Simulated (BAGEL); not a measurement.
# GaPH4S (SMILES S[PH][GaH2]): HF/3-21G (density fitting with qzvpp-jkfit)

What is the vertical ionisation energy of GaPH4S at HF/3-21G (density fitting with qzvpp-jkfit)? 

The calculation is run with BAGEL 1.2.2.

24 further runs of the same task are left out: 2 that didn't finish, 22 set aside as unsound or not needed.

## 1. The molecule

The species is GaPH4S (7 atoms), meant as a singlet with charge 0. As SMILES, `S[PH][GaH2]`. Geometry: a GFN2-xTB relaxation, a rough one for these elements and not checked as a minimum. This is one conformer, not always the lowest.

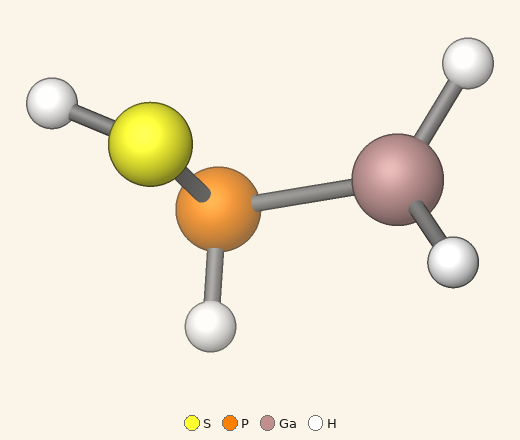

The structure, seen from a chosen angle (sulfur yellow, phosphorus orange, gallium pink, hydrogen white).

## 2. A single-point energy at HF/3-21G (density fitting with qzvpp-jkfit)

Input file calc.json:

```json
{ "bagel": [

{
  "title": "molecule",
  "basis": "3-21g",
  "df_basis": "qzvpp-jkfit",
  "angstrom": true,
  "geometry": [
    { "atom": "S", "xyz": [   -1.317890,   -1.108650,   -0.053080 ] },
    { "atom": "P", "xyz": [   -0.723770,    0.819160,   -0.756430 ] },
    { "atom": "Ga", "xyz": [    1.161970,    0.436840,    0.603440 ] },
    { "atom": "H", "xyz": [   -2.630020,   -0.928090,   -0.192580 ] },
    { "atom": "H", "xyz": [   -0.113180,    0.350390,   -1.933390 ] },
    { "atom": "H", "xyz": [    1.228830,    0.917720,    2.108650 ] },
    { "atom": "H", "xyz": [    2.394060,   -0.487380,    0.223390 ] }
  ]
},
{ "title": "hf" },
{ "title": "print", "file": "orbitals.molden", "orbitals": true }

]}
```

The run is started by

```
$ BAGEL_NUM_THREADS=1 BAGEL calc.json > calc.out
```

Output:

```text
* using 1 threads per process

  ===============================================================
  ===============================================================

  *** Geometry ***

  { "atom" : "S", "xyz" : [     -2.490451,     -2.095045,     -0.100307 ] },
  { "atom" : "P", "xyz" : [     -1.367727,      1.547988,     -1.429446 ] },
  { "atom" : "Ga", "xyz" : [      2.195805,      0.825508,      1.140336 ] },
  { "atom" : "H", "xyz" : [     -4.970018,     -1.753836,     -0.363923 ] },
  { "atom" : "H", "xyz" : [     -0.213879,      0.662141,     -3.653578 ] },
  { "atom" : "H", "xyz" : [      2.322152,      1.734239,      3.984771 ] },
  { "atom" : "H", "xyz" : [      4.524118,     -0.921015,      0.422146 ] },

  Number of auxiliary basis functions:      594

  Since a DF basis is specified, we compute 2- and 3-index integrals:
    o Being stored without compression. Storage requirement is 0.015 GB

  Number of basis functions:       56
  Number of electrons      :       66

    * METHOD: MOLECULE                             0.31

  *** RHF ***

  === Nuclear Repulsion ===
   309.9875832626

      * DIIS with orbital gradients will be used.

  === RHF iteration (3-21g) ===
      0      -2650.64297486          0.00682541           0.10
      1      -2650.67443024          0.00150855           0.09
      2      -2650.67672329          0.00041717           0.09
      3      -2650.67689345          0.00013522           0.09
      4      -2650.67691522          0.00003100           0.09
      5      -2650.67691683          0.00000727           0.09
      6      -2650.67691691          0.00000243           0.09
      7      -2650.67691691          0.00000076           0.09
      8      -2650.67691692          0.00000022           0.09
      9      -2650.67691692          0.00000007           0.09
     10      -2650.67691692          0.00000002           0.09
     11      -2650.67691692          0.00000001           0.09
    * SCF iteration converged.

    * Permanent dipole moment:
           (   -0.198746,    -0.474500,     0.278902) a.u.

    * METHOD: HF                                   1.32

    * METHOD: PRINT                                0.01

  ===============================================================
```

It took 1.8 s on 1 thread of Arm Neoverse V2, shared host; peak memory 0.11 GiB.

## 3. The doublet cation at the same level

Input file input.json:

```json
{ "bagel": [

{
  "title": "molecule",
  "basis": "3-21g",
  "df_basis": "qzvpp-jkfit",
  "angstrom": true,
  "geometry": [
    { "atom": "S", "xyz": [      -1.317890,      -1.108650,      -0.053080 ] },
    { "atom": "P", "xyz": [      -0.723770,       0.819160,      -0.756430 ] },
    { "atom": "Ga", "xyz": [       1.161970,       0.436840,       0.603440 ] },
    { "atom": "H", "xyz": [      -2.630020,      -0.928090,      -0.192580 ] },
    { "atom": "H", "xyz": [      -0.113180,       0.350390,      -1.933390 ] },
    { "atom": "H", "xyz": [       1.228830,       0.917720,       2.108650 ] },
    { "atom": "H", "xyz": [       2.394060,      -0.487380,       0.223390 ] }
  ]
},

{
  "title": "uhf",
  "charge": 1,
  "nopen": 1
},

{
  "title": "print",
  "file": "orbitals.molden",
  "orbitals": true
}

]}
```

The run is started by

```
$ BAGEL_NUM_THREADS=1 BAGEL input.json > input.out
```

Output:

```text
* using 1 threads per process

  ===============================================================
  ===============================================================

  *** Geometry ***

  { "atom" : "S", "xyz" : [     -2.490451,     -2.095045,     -0.100307 ] },
  { "atom" : "P", "xyz" : [     -1.367727,      1.547988,     -1.429446 ] },
  { "atom" : "Ga", "xyz" : [      2.195805,      0.825508,      1.140336 ] },
  { "atom" : "H", "xyz" : [     -4.970018,     -1.753836,     -0.363923 ] },
  { "atom" : "H", "xyz" : [     -0.213879,      0.662141,     -3.653578 ] },
  { "atom" : "H", "xyz" : [      2.322152,      1.734239,      3.984771 ] },
  { "atom" : "H", "xyz" : [      4.524118,     -0.921015,      0.422146 ] },

  Number of auxiliary basis functions:      594

  Since a DF basis is specified, we compute 2- and 3-index integrals:
    o Being stored without compression. Storage requirement is 0.015 GB

  Number of basis functions:       56
  Number of electrons      :       66

    * METHOD: MOLECULE                             0.31

  *** Open-shell HF ***

  === Nuclear Repulsion ===
   309.9875832626

      * DIIS with orbital gradients will be used.

  === UHF iteration (3-21g) ===
      0      -2650.27671068          0.01728345           0.19
      1      -2650.33756982          0.00562308           0.18
      2      -2650.34527167          0.00277165           0.18
      3      -2650.34780763          0.00158094           0.18
      4      -2650.35032215          0.00108501           0.18
      5      -2650.35220630          0.00075470           0.18
      6      -2650.35351075          0.00043919           0.18
      7      -2650.35391585          0.00022535           0.18
      8      -2650.35402247          0.00008811           0.18
      9      -2650.35403806          0.00004875           0.18
     10      -2650.35404355          0.00003530           0.18
     11      -2650.35404802          0.00001729           0.18
     12      -2650.35404983          0.00000890           0.18
     13      -2650.35405043          0.00000458           0.18
     14      -2650.35405057          0.00000266           0.18
     15      -2650.35405061          0.00000158           0.18
     16      -2650.35405062          0.00000103           0.18
     17      -2650.35405062          0.00000076           0.18
     18      -2650.35405062          0.00000041           0.18
     19      -2650.35405062          0.00000018           0.18
     20      -2650.35405062          0.00000008           0.18
     21      -2650.35405062          0.00000005           0.18
     22      -2650.35405062          0.00000003           0.18
     23      -2650.35405062          0.00000002           0.18
     24      -2650.35405062          0.00000001           0.18
     25      -2650.35405062          0.00000001           0.18
    * SCF iteration converged.

    * S^2 (UHF) is 0.7619

    * Permanent dipole moment:
           (    0.907782,    -0.849326,     1.081865) a.u.

    * METHOD: UHF                                  4.91

    * METHOD: PRINT                                0.01

  ===============================================================
```

It took 5.4 s on 1 thread of Arm Neoverse V2, shared host; peak memory 0.11 GiB.

## 4. Results

At HF/3-21G (density fitting with qzvpp-jkfit):

| quantity | value |
| --- | --- |
| singlet GaPH4S: total energy | -2650.67692 Eh |
| singlet GaPH4S: dipole moment | 1.49 D |
| singlet GaPH4S: HOMO energy | -9.88 eV |
| singlet GaPH4S: LUMO energy | 0.76 eV |
| singlet GaPH4S: HOMO–LUMO gap | 10.63 eV |
| doublet cation: total energy | -2650.35405 Eh |
| doublet cation: ⟨S²⟩ | 0.762 |
| vertical ionisation energy (to the doublet cation) | 8.786 eV |

The vertical ionisation energy comes to 8.79 eV (848 kJ/mol). The negative HOMO energy of the first species, 9.88 eV, lies 1.09 eV above that difference.
